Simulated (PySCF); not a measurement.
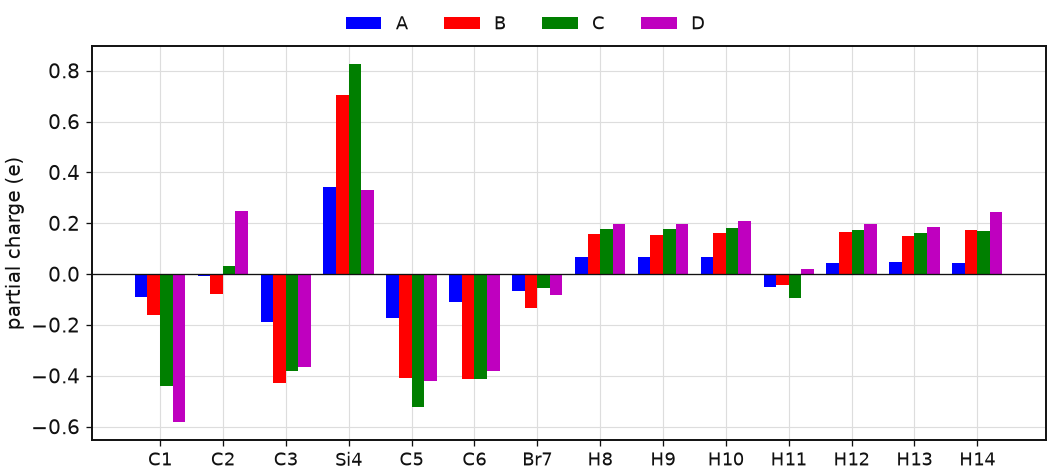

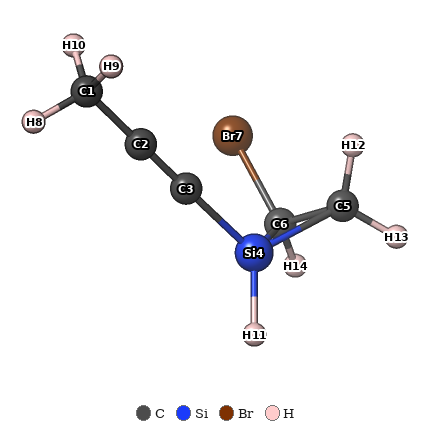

Atomic charges of C₅H₇BrSi, SMILES CC#C[Si@@H]1C[C@@H]1Br by 4 schemes, PBE0/pcSseg-1, PySCF, at a GFN2-xTB geometry (no frequency check).

The schemes are ESP fit, Hirshfeld, IAO and Mulliken. Which series is which?

Answer. A: Hirshfeld (C1 −0.09 e); B: Mulliken (C1 −0.16 e); C: IAO (C1 −0.44 e); D: ESP fit (C1 −0.58 e).

Known limits of this run: the tight-binding geometry is rougher than a DFT one and adds to the error.

Cost: the PBE0/pcSseg-1 NMR shielding run behind this (14 atoms in its input) took 50 s of wall time on one thread (processor not recorded).
